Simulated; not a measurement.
# CsH (model cell, started as zinc blende): from the cell to its phonons

Wanted: phonon frequencies of CsH (model cell, started as zinc blende) and what follows from them.

Program: an electronic-structure code. Level of theory: DFT PBE, scalar-relativistic, plane waves, PAW. Results are calculated unless marked as measured.

The structure was built from a prototype and need not be the compound's stable phase.

## 1. The starting structure

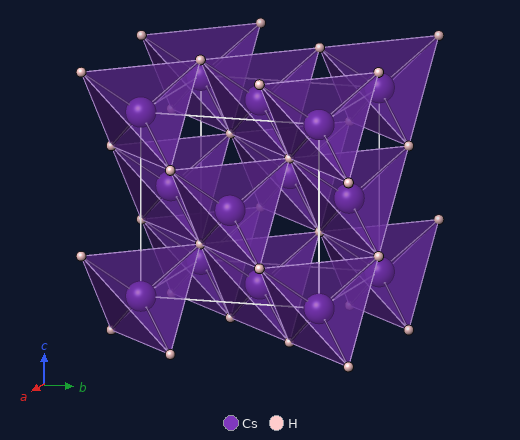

The starting structure, seen slightly off an axis (caesium purple, hydrogen pink). This picture shows the conventional cell, with its axes. Some periodic images of atoms are drawn too.

## 2. Relaxation

The cell and atoms are relaxed, since residual forces and stress would shift the frequencies.

File input.yaml:

```yaml
crystal:
  lattice:
    - [0.0, 3.33223, 3.33223]
    - [3.33223, 0.0, 3.33223]
    - [3.33223, 3.33223, 0.0]
  atoms:
    - { symbol: Cs, position: [0.0, 0.0, 0.0] }
    - { symbol: H, position: [0.25, 0.25, 0.25] }
kpoints:
  mp_grid: { grid: [6, 6, 6] }
hamiltonian:
  xc: pbe
scf:
  occupations: { method: gaussian, width: 0.02 }
output:
  forces: true
  stress: true
  eigenvalues: true
relax:
  adjacent_minimum: "off"
  f_tol: 0.005
  max_steps: 80
  cell: { stress_tol: 0.05 }
```

Launch:

```
dft run input.yaml --threads 4 --pin off --max-ram 7168MiB --backend cpu --events-out ev --progress --plain --runs-dir out
```

Numbers of over 12 decimals in the logs are rounded to 6 here.

The log of the run:

```text
Engine: dft, x86_64-unknown-linux-gnu
Pseudopotentials: kind: paw
Pseudopotential: Cs, paw, valence charge 9, recommended cutoff 420 eV (normal), Cs.paw
Pseudopotential: H, paw, valence charge 1, recommended cutoff 420 eV (normal), H.paw
Functional definition: PBE
  parameter kappa = 0.804
  parameter beta = 0.066725
  exchange = pbe_x(kappa = kappa, mu = beta*pi^2/3)
  correlation = pbe_c(beta = beta)
Crystal: 2 atoms, lattice volume = 74.001 Å³
Basis set: ecut = 420 eV, 1459 PW (Γ), exchange–correlation on 64×64×64 points (8 copies of the dense FFT grid, shifted against one another)
Bands: 9, of which v1, the nominal top of the filled ones, is band 5 counted from 1 (4 counted from 0)
Symmetry: 24 space group operations
Space group: F-43m (ITA 216), of the structure as read, at distance tolerance 4.2e-5 Å
k-points: 16 of 216 (time reversal used)
Non-local potential: Cs, projectors of the file, l = 0: 3, l = 1: 2, l = 2: 2, l = 3: 2
Non-local potential: H, projectors of the file, l = 0: 2, l = 1: 1
PAW form: soft (Blöchl's): semilocal exchange-correlation on the pseudo side does not see the compensation charge
PAW one-centre angular grid: Cs, 194 points (default); XC on 64 Gauss nodes
PAW one-centre angular grid: H, 110 points (default); XC on 64 Gauss nodes
Initial density: superposition of atomic densities (neutral atoms: chi_scale 0, normalization atom), corrected by the library's trained network
Initial wavefunctions: pseudopotential atomic-orbital guess
Functional: x = pbe(κ = 0.804, μ = 0.219515), c = pbe(β = 0.066725)
SCF iter   1: F=—  HF=-5686.807007 eV  |F-HF|=—  |Δ(HF+E_count)|=         —  Δρ=9.92e-4  dr2=1.13e-3  ethr=1.77e-3  ⟨swp⟩=6.2  Hψ=1217  notcnv=0
preconditioner: auto → none  [insulator: Δε(μ)=2.779 eV  Ē_g=11.180 eV  σ=0.020 eV  W_gap=1.00  n_scr=14 (ndim 8)  ℏωp=12.2 eV  f_vac=0.132  D(μ)=0.00/eV (n_scr^D=0)  ε∞_Penn≈2.2]
SCF iter   2: F=—  HF=-5686.807637 eV  |F-HF|=—  |Δ(HF+E_count)|=   6.30e-4  Δρ=4.87e-4  dr2=1.74e-4  ethr=1.13e-5  ⟨swp⟩=2.1  Hψ=399  notcnv=0
SCF iter   3: F=—  HF=-5686.807910 eV  |F-HF|=—  |Δ(HF+E_count)|=   2.73e-4  Δρ=1.59e-4  dr2=1.94e-5  ethr=1.74e-6  ⟨swp⟩=2.9  Hψ=271  notcnv=0
SCF iter   4: F=—  HF=-5686.807962 eV  |F-HF|=—  |Δ(HF+E_count)|=   5.21e-5  Δρ=2.56e-5  dr2=3.82e-7  ethr=1.94e-7  ⟨swp⟩=2.1  Hψ=260  notcnv=0
iter 5 did not close the SCF: its close was put off for the readings that it lacked (scf_convergence_deferred on its scf_iter line)
SCF iter   5: F=-5686.807963 eV  HF=-5686.807963 eV  |F-HF|=2.16e-7  |Δ(HF+E_count)|=   8.42e-7  Δρ=9.73e-6  dr2=4.66e-8  ethr=3.82e-9  ⟨swp⟩=2.1  Hψ=216  notcnv=0
SCF iter   6: F=-5686.807963 eV  HF=-5686.807963 eV  |F-HF|=4.55e-9  |Δ(HF+E_count)|=   2.46e-7  Δρ=8.81e-7  dr2=4.37e-10  ethr=4.66e-10  ⟨swp⟩=2.8  Hψ=518  notcnv=0
SCF 1 converged in 6 iterations: F = -5686.807963 eV  dr2 = 4.37e-10
  greatest PAW one-centre occupation: 0.927 electrons in one spin orbital (limit 2), on the Cs atom at site 0 (counted from 0), in its partial waves of l = 0
relax step   1: F+E_penalty+E_count = -5686.80796336 eV  Δ(F+E_penalty+E_count) = +0.000e0 eV  max|allowed force component| = 4.077e-17 eV/Å  Δτ_max = 0.0000 Å  P = +1.231 GPa  Ω = 74.001 Å³  (6 SCF iters, dr2 threshold 1.00e-7 eV, accepted)
Crystal: 2 atoms, lattice volume = 79.259 Å³
Basis set: ecut = 420 eV, 1471 PW (Γ), exchange–correlation on 64×64×64 points (8 copies of the dense FFT grid, shifted against one another)
Initial density: handed on by an earlier stage of this run
Initial wavefunctions: those handed on with the density
iter 1 solved again at ethr=1.26e-4 eV; its pass at ethr=3.10e-3 eV (dr2=1.26e-2 eV) is discarded
SCF iter   1: F=—  HF=-5686.840478 eV  |F-HF|=—  |Δ(HF+E_count)|=         —  Δρ=3.16e-3  dr2=1.29e-2  ethr=1.26e-4  ⟨swp⟩=1.9  Hψ=1357  notcnv=0
preconditioner: auto → none  [insulator: Δε(μ)=2.731 eV  Ē_g=11.113 eV  σ=0.020 eV  W_gap=1.00  n_scr=14 (ndim 8)  ℏωp=11.8 eV  f_vac=0.176  D(μ)=0.00/eV (n_scr^D=0)  ε∞_Penn≈2.1]
SCF iter   2: F=—  HF=-5686.836070 eV  |F-HF|=—  |Δ(HF+E_count)|=   4.41e-3  Δρ=4.65e-4  dr2=2.22e-4  ethr=1.26e-4  ⟨swp⟩=2.0  Hψ=224  notcnv=0
SCF iter   3: F=—  HF=-5686.836253 eV  |F-HF|=—  |Δ(HF+E_count)|=   1.84e-4  Δρ=2.42e-4  dr2=4.19e-5  ethr=2.22e-6  ⟨swp⟩=2.0  Hψ=217  notcnv=0
SCF iter   4: F=—  HF=-5686.836329 eV  |F-HF|=—  |Δ(HF+E_count)|=   7.60e-5  Δρ=8.94e-6  dr2=1.10e-7  ethr=2.00e-9  ⟨swp⟩=5.5  Hψ=963  notcnv=0
SCF iter   5: F=-5686.836330 eV  HF=-5686.836330 eV  |F-HF|=2.05e-8  |Δ(HF+E_count)|=   3.15e-7  Δρ=2.22e-6  dr2=3.87e-9  ethr=1.10e-9  ⟨swp⟩=3.1  Hψ=543  notcnv=0
SCF 2 converged in 5 iterations: F = -5686.836330 eV  dr2 = 3.87e-9
relax step   2: F+E_penalty+E_count = -5686.83632974 eV  Δ(F+E_penalty+E_count) = -2.837e-2 eV  max|allowed force component| = 4.344e-17 eV/Å  Δτ_max = 0.0000 Å  P = +0.575 GPa  Ω = 79.259 Å³  energy of the carried Pulay correction = -7.757e-4 eV  (5 SCF iters, dr2 threshold 2.00e-7 eV, accepted)
Crystal: 2 atoms, lattice volume = 84.524 Å³
Basis set: ecut = 420 eV, 1639 PW (Γ), exchange–correlation on 64×64×64 points (8 copies of the dense FFT grid, shifted against one another)
iter 1 solved again at ethr=1.09e-4 eV; its pass at ethr=3.10e-3 eV (dr2=1.09e-2 eV) is discarded
SCF iter   1: F=—  HF=-5686.849349 eV  |F-HF|=—  |Δ(HF+E_count)|=         —  Δρ=2.77e-3  dr2=1.09e-2  ethr=1.09e-4  ⟨swp⟩=2.0  Hψ=1350  notcnv=0
preconditioner: auto → none  [insulator: Δε(μ)=2.782 eV  Ē_g=11.061 eV  σ=0.020 eV  W_gap=1.00  n_scr=14 (ndim 8)  ℏωp=11.4 eV  f_vac=0.195  D(μ)=0.00/eV (n_scr^D=0)  ε∞_Penn≈2.1]
SCF iter   2: F=—  HF=-5686.845708 eV  |F-HF|=—  |Δ(HF+E_count)|=   3.64e-3  Δρ=4.09e-4  dr2=1.82e-4  ethr=1.09e-4  ⟨swp⟩=2.0  Hψ=224  notcnv=0
SCF iter   3: F=—  HF=-5686.845886 eV  |F-HF|=—  |Δ(HF+E_count)|=   1.78e-4  Δρ=2.19e-4  dr2=3.84e-5  ethr=1.82e-6  ⟨swp⟩=2.0  Hψ=214  notcnv=0
SCF iter   4: F=-5686.845958 eV  HF=-5686.845958 eV  |F-HF|=1.89e-7  |Δ(HF+E_count)|=   7.19e-5  Δρ=9.09e-6  dr2=9.43e-8  ethr=2.00e-9  ⟨swp⟩=5.3  Hψ=944  notcnv=0
SCF 3 converged in 4 iterations: F = -5686.845958 eV  dr2 = 9.43e-8
relax step   3: F+E_penalty+E_count = -5686.84595803 eV  Δ(F+E_penalty+E_count) = -9.628e-3 eV  max|allowed force component| = 3.567e-17 eV/Å  Δτ_max = 0.0000 Å  P = +0.077 GPa  Ω = 84.524 Å³  energy of the carried Pulay correction = -1.501e-3 eV  (4 SCF iters, dr2 threshold 2.00e-7 eV, accepted)
[...]
relax step   4: F+E_penalty+E_count = -5686.84606980 eV  Δ(F+E_penalty+E_count) = -1.118e-4 eV  max|allowed force component| = 3.894e-17 eV/Å  Δτ_max = 0.0000 Å  P = +0.007 GPa  Ω = 85.402 Å³  energy of the carried Pulay correction = -1.617e-3 eV  (5 SCF iters, dr2 threshold 1.49e-8 eV, accepted)
Basis set: ecut = 420 eV, 1687 PW (Γ), exchange–correlation on 72×72×72 points (8 copies of the dense FFT grid, shifted against one another)
Initial wavefunctions: pseudopotential atomic-orbital guess (no wavefunctions were taken with the density)
iter 1 solved again at ethr=5.08e-7 eV; its pass at ethr=3.10e-3 eV (dr2=5.08e-5 eV) is discarded
SCF iter   1: F=—  HF=-5686.846400 eV  |F-HF|=—  |Δ(HF+E_count)|=         —  Δρ=2.47e-4  dr2=4.11e-6  ethr=5.08e-7  ⟨swp⟩=3.3  Hψ=1650  notcnv=0
preconditioner: auto → none  [insulator: Δε(μ)=2.878 eV  Ē_g=11.047 eV  σ=0.020 eV  W_gap=1.00  n_scr=14 (ndim 8)  ℏωp=11.4 eV  f_vac=0.176  D(μ)=0.00/eV (n_scr^D=0)  ε∞_Penn≈2.1]
SCF iter   2: F=—  HF=-5686.847852 eV  |F-HF|=—  |Δ(HF+E_count)|=   1.45e-3  Δρ=1.23e-4  dr2=8.46e-7  ethr=4.11e-8  ⟨swp⟩=2.1  Hψ=262  notcnv=0
SCF iter   3: F=—  HF=-5686.848382 eV  |F-HF|=—  |Δ(HF+E_count)|=   5.30e-4  Δρ=1.19e-5  dr2=8.93e-9  ethr=8.46e-9  ⟨swp⟩=2.1  Hψ=244  notcnv=0
SCF iter   4: F=—  HF=-5686.848386 eV  |F-HF|=—  |Δ(HF+E_count)|=   3.86e-6  Δρ=6.05e-7  dr2=7.83e-11  ethr=8.93e-11  ⟨swp⟩=2.0  Hψ=211  notcnv=0
SCF iter   5: F=-5686.848386 eV  HF=-5686.848386 eV  |F-HF|=1.10e-9  |Δ(HF+E_count)|=   1.63e-8  Δρ=1.48e-7  dr2=8.12e-12  ethr=1.00e-12  ⟨swp⟩=5.9  Hψ=543  notcnv=0
SCF 5 converged in 5 iterations: F = -5686.848386 eV  dr2 = 8.12e-12
relax step   5: F+E_penalty+E_count = -5686.84838615 eV  Δ(F+E_penalty+E_count) = -2.316e-3 eV  max|allowed force component| = 4.817e-17 eV/Å  Δτ_max = 0.0000 Å  P = +0.027 GPa  Ω = 85.402 Å³  stress off target by 2.74e-2 GPa  SCF on the basis re-selected at this cell (its energy is not comparable with the rows above)  (5 SCF iters)
basis re-selected at this cell: Δ(F+E_penalty+E_count) = -2.316e-3 eV, ΔP = +0.021 GPa vs the last step (what re-selecting the basis moved, of the pressure what is left beyond the Pulay correction that the steps carried, after the strain that the cell walked since its last selection, with what the two solves' SCF thresholds leave and, on support functions, any second-order correction that the steps lacked; it is no measure of the basis error at this ecutwfc). The dense FFT grid was sized anew with the basis: this SCF ran on 36×36×36 points, the steps before it on 32×32×32, so part of this shift can come from that change (see relax.cell in the input reference). [rest of the remark cut]
SCF converged after 5 iterations
Free energy (F): -5686.848386 eV
Harris-Foulkes:  -5686.848386 eV  (|F-HF|=1.10e-9)
Internal energy: -5686.848386 eV  (E = F + TS)
E sigma→0 (E₀):  -5686.848386 eV
Fermi energy:    2.851792 eV
--- Per-component energies (eV) ---
  E_band       = -76.211884
  E_kinetic    = 155.186431
  E_local      = -338.363325  (includes V_loc(G=0)·N_el)
  E_nonlocal   = 31.434166
  E_hartree    = 117.375441
  E_xc         = -183.266995
  E_vxc        = -137.968487  (∫ρ·V_xc dr)
  E_paw        = -5067.130483  (= ΣΔE_a)
  E_vpaw       = -21.250485  (= ΣTr[D̂ρ^β])
  E_aug_tail   = -0.001080  (compensation charges beyond the density's cutoff)
  E_ewald      = -402.082541
  E_smearing   = -0.000000  (= −TS)
  E_closure    = 0.000000  (closes the sum)
  Σ components = -5686.848386   (vs F -5686.848386, Δ=0.00e0)
--- Forces (eV/Å), atoms counted from 1 ---
  atom   1  Cs     0.00000000     0.00000000     0.00000000
  atom   2  H      0.00000000     0.00000000     0.00000000
  max |Σ_I F_I| component: 9.79e-17 eV/Å
--- Stress (GPa, compression-positive) ---
        0.027449       0.000000      -0.000000
        0.000000       0.027449       0.000000
       -0.000000       0.000000       0.027449
  P = ⅓ Tr σ = 0.0274 GPa (0.274 kbar)
--- Band table (eV; the first three rows and the last of 16) ---
  k-point 0: bands = ["-19.6960", "-6.3732", "-6.3732", "-6.3732", "0.3614", "5.5793", "6.4989", "6.4989", "6.4989"]
  k-point 1: bands = ["-19.6896", "-6.4790", "-6.3852", "-6.3852", "0.5948", "4.9587", "6.6453", "6.6453", "7.4557"]
  k-point 2: bands = ["-19.6768", "-6.6759", "-6.4090", "-6.4090", "0.9879", "4.8053", "6.5745", "6.5745", "7.8728"]
  k-point 15: bands = ["-19.6619", "-6.7004", "-6.5641", "-6.5057", "1.4114", "4.7254", "5.6994", "7.0154", "9.1132"]
--- Relaxed structure (4 steps of the walk, 4 accepted, 1 SCFs on fresh bases) ---
  F+E_penalty+E_count = -5686.84838615 eV   max|allowed force component| = 4.817e-17 eV/Å   (the final SCF, on the basis selected at the relaxed cell)
  cell:  # Å, volume = 85.4019 Å³
    - [0, 3.495258, 3.495258]
    - [3.495258, 0, 3.495258]
    - [3.495258, 3.495258, 0]
  atoms:
    - { symbol: Cs, position: [0, 0, 0] }
    - { symbol: H, position: [0.250000, 0.250000, 0.250000] }
```

The job ended after 2.7 s (4 threads of Intel Xeon Platinum 8375C at 2.90GHz (Ice Lake), shared host; peak memory 0.43 GiB; 8.9 s of CPU time).

Step by step:

| step | energy less that of the first step (eV) | largest force component (eV/Å) | pressure (GPa) | volume (Å³) |
| --- | --- | --- | --- | --- |
| 1 | 0.0000 | 0.0000 | 1.23 | 74.00 |
| 2 | -0.0284 | 0.0000 | 0.58 | 79.26 |
| 3 | -0.0380 | 0.0000 | 0.08 | 84.52 |
| 4 | -0.0381 | 0.0000 | 0.01 | 85.40 |
| 5* | -0.0404 | 0.0000 | 0.03 | 85.40 |

Relaxation steps marked * repeat the geometry before them on a plane-wave basis chosen anew for their cell, so energy and pressure can jump there.

The run keeps the 24 symmetry operations that it works with, so distortions that break them were not tested.

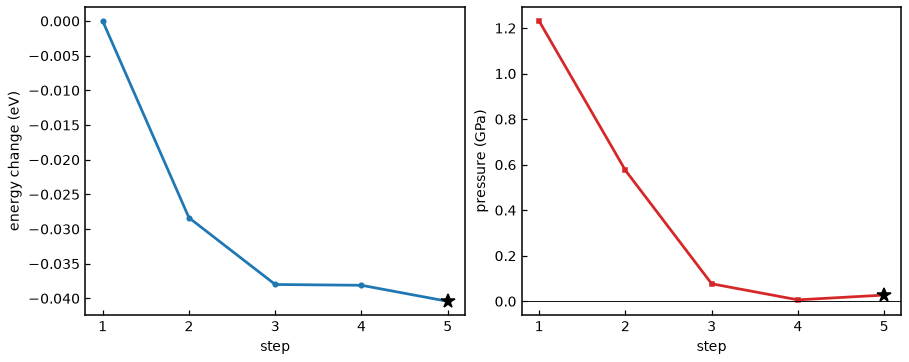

Energy and pressure along the relaxation. Stars mark steps on a basis chosen anew.

| conventional cell, symmetrised | before | after | change |
| --- | --- | --- | --- |
| a (Å) | 6.664 | 6.991 | +4.9 % |
| b (Å) | 6.664 | 6.991 | +4.9 % |
| c (Å) | 6.664 | 6.991 | +4.9 % |
| volume (Å³/atom) | 37.00 | 42.70 | +15.4 % |

Final coordinates:

```cif
data_structure
_symmetry_space_group_name_H-M 'P 1'
_symmetry_Int_Tables_number 1
_cell_length_a 4.9430
_cell_length_b 4.9430
_cell_length_c 4.9430
_cell_angle_alpha 60.000
_cell_angle_beta 60.000
_cell_angle_gamma 60.000
_cell_volume 85.40
loop_
_atom_site_label
_atom_site_type_symbol
_atom_site_fract_x
_atom_site_fract_y
_atom_site_fract_z
_atom_site_occupancy
Cs1 Cs 0.00000 0.00000 0.00000 1
H2 H 0.25000 0.25000 0.25000 1
```

This step gave:

| Quantity | Value |
| --- | --- |
| pressure | 0.02745 GPa |
| gap on the k-mesh | 2.881 eV |
| volume per atom | 42.70 Å³ |
| direct gap on mesh | 2.909 eV |

In this step the volume went from 37.00 to 42.70 Å³/atom.

## 3. Bringing the structure to rest

The relaxation is repeated from its end on the same settings, as a check that it has come to rest.

input.yaml: that of step 2 with these lines changed.

```diff
@@ -2,5 +2,5 @@
   lattice:
-    - [0.0, 3.33223, 3.33223]
-    - [3.33223, 0.0, 3.33223]
-    - [3.33223, 3.33223, 0.0]
+    - [0.0, 3.495257788, 3.495257788]
+    - [3.495257788, 0.0, 3.495257788]
+    - [3.495257788, 3.495257788, 0.0]
   atoms:
```

The log of the run:

```text
[...]
Crystal: 2 atoms, lattice volume = 85.402 Å³
Basis set: ecut = 420 eV, 1687 PW (Γ), exchange–correlation on 72×72×72 points (8 copies of the dense FFT grid, shifted against one another)
Bands: 9, of which v1, the nominal top of the filled ones, is band 5 counted from 1 (4 counted from 0)
Symmetry: 24 space group operations
[...]
k-points: 16 of 216 (time reversal used)
[...]
P = ⅓ Tr σ = 0.0274 GPa (0.274 kbar)
--- Band table (eV; the first three rows and the last of 16) ---
[...]
--- Relaxed structure (1 steps of the walk, 1 accepted, 1 SCFs on fresh bases) ---
[...]
cell:  # Å, volume = 85.4019 Å³
    - [0.0, 3.495257788, 3.495257788]
    - [3.495257788, 0.0, 3.495257788]
    - [3.495257788, 3.495257788, 0.0]
  atoms:
    - { symbol: Cs, position: [0.0, 0.0, 0.0] }
    - { symbol: H, position: [0.25, 0.25, 0.25] }
[key lines of the parts left out:]
SCF converged after 3 iterations
Free energy (F): -5686.848386 eV
Fermi energy:    2.851795 eV
```

Run time: 0.91 s. Hardware: 4 threads; peak memory 0.42 GiB.

Little changed from the start: no atom moved by 0.005 Å and no cell edge by 0.1 %.

In this step the volume went from 42.70 to 42.70 Å³/atom.

(Continued in part 2 of 3.)

[Logs are printed without paths, hosts, clocks, repeated set-up lines and the standing remarks that a program may print on its own settings, such as how far it seeks lower states.]

[Hosts, paths, dates, database ids (printed as entryN), source tags and the programs' standing remarks are cut or masked in the printed files.]
